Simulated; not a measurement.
**Computed against measured: atomisation enthalpy at 298 K**

6 molecules with two or more fluorines; the atomisation enthalpy at 298 K in kJ/mol, computed less measured. Shapes, held fixed at every level: PBE0-D4/def2-TZVP. Thermal terms are harmonic and unscaled (PBE0-D4/def2-TZVP); the spin-orbit lowering of the free atoms is taken from their spectra. Programs: an electronic-structure code. Measured values: Active Thermochemical Tables, CRC Handbook of Chemistry and Physics, NIST-JANAF tables.

Levels: A = SPW92/def2-TZVPP; B = BLYP/STO-3G; C = r2SCAN-D4/def2-TZVPP; D = MP2/def2-SVP; E = CCSD(T)/def2-TZVPP.

```
                    molecule  from tabulated heats     A     B    C     D    E
  AsF3 (arsenic trifluoride)                  1326  +353   -43  +25   -88  -42
BClF2 (chlorodifluoroborane)                  1736  +303  +212  +24   +24  -47
         NF3 (SMILES FN(F)F)                   843  +443  +221  +30   -80  -62
     CH2F2 (difluoromethane)                  1763  +331  +168   +1   -51  -48
     CHF3 (trifluoromethane)                  1869  +420   +77  +11   -17  -54
    SiH2F2 (SMILES F[SiH2]F)                  1836  +198   +36  -32  -130  -64
```

Which level does best on this set, which worst, and which err to one side?


| level | kind | mean error | mean absolute error | worst case |
| --- | --- | --- | --- | --- |
| SPW92/def2-TZVPP | LDA | +341.3 | 341.3 | NF3 |
| BLYP/STO-3G | GGA | +111.8 | 126.2 | NF3 |
| r2SCAN-D4/def2-TZVPP | meta-GGA | +9.8 | 20.5 | SiH2F2 |
| MP2/def2-SVP | perturbation theory | -57.0 | 65.0 | SiH2F2 |
| CCSD(T)/def2-TZVPP | coupled cluster or CI | -52.8 | 52.8 | SiH2F2 |

On this set r2SCAN-D4/def2-TZVPP has the smallest mean absolute error and SPW92/def2-TZVPP the largest. SPW92/def2-TZVPP is too high in 6 of 6; BLYP/STO-3G is too high in 5 of 6; r2SCAN-D4/def2-TZVPP is too high in 5 of 6; MP2/def2-SVP is too low in 5 of 6; CCSD(T)/def2-TZVPP is too low in 6 of 6. Heats of the atoms come from ATcT where it has them, that of boron, 570 kJ/mol, from recent work. The levels differ in basis as well as in method. The tabulated values of AsF3, BClF2, SiH2F2 are in doubt (older tables, estimates, or at odds with other calculations) and kept here. Over the 3 molecules whose values aren't doubted the mean absolute errors are A 398.0; B 155.3; C 14.0; D 49.3; E 54.7. Correlated wave functions converge slowly with the basis. Relativity is left out for As. Outer-core shells of As are correlated, in sets that cover them unevenly. The set is small.

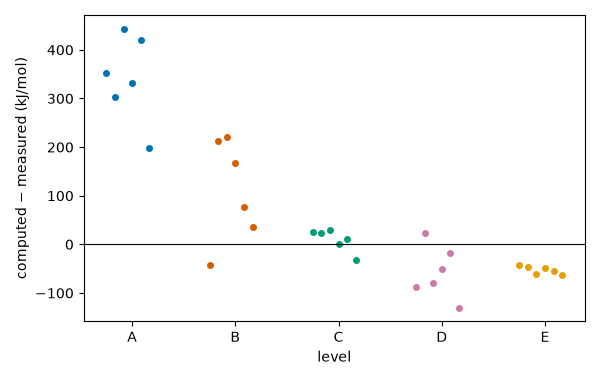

Errors of each level, one point a molecule.

Cost: 60 timed runs behind this took 0.06 to 73 s of wall time each (median 1 s), on 1 to 4 threads of various Arm Neoverse and Intel Xeon processors (where recorded). Of these: CCSD(T)/def2-SVP single point (6 runs), 0.3 to 1 s each on 2 to 4 threads; r2SCAN-D4/def2-TZVPP single point (6 runs), 0.9 to 2.6 s each on 2 to 4 threads; CCSD(T)/def2-TZVPP single point (6 runs), 1.7 to 12 s each on 2 to 4 threads; PBE0-D4/def2-TZVP vibrational analysis (6 runs), 4.1 to 21 s each on 2 to 4 threads. Launch command of the longest: `dft run job.yaml --threads 1 --pin off --max-ram 3480MiB --events-out events.jsonl --progress --plain --runs-dir runs`. The times give a sense of scale, and aren't a controlled comparison. Some hosts were shared, so the times are rough. The program was a development build.
